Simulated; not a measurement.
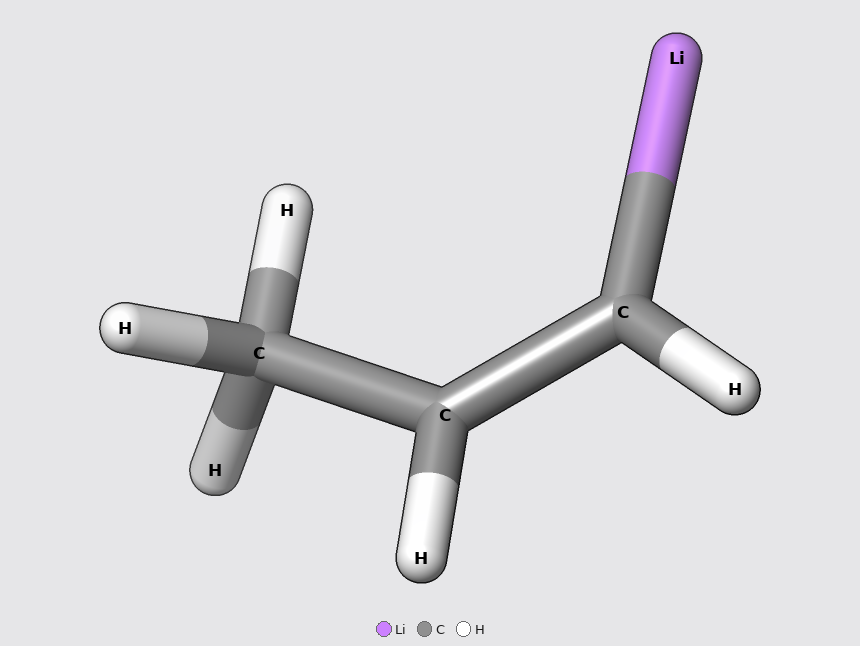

The computed structure is the end point of a PBE0-D4/def2-TZVP optimisation. No frequency run is at hand to confirm it as a minimum. Level of theory: RKS PBE0-D4/def2-TZVPP.

Predict the main results.

The species is C₃H₅Li.
- HOMO energy (Kohn–Sham orbital): −5.37 eV
- LUMO energy (Kohn–Sham orbital): −1.03 eV
- HOMO–LUMO gap: 4.34 eV
- dispersion correction: −11.2 kJ/mol

Cost: the PBE0-D4/def2-TZVPP run behind this (9 atoms in its input) took 2.6 s (wall time) on 2 threads of Intel Xeon Platinum 8259CL. The host was shared, and the program was a development build.
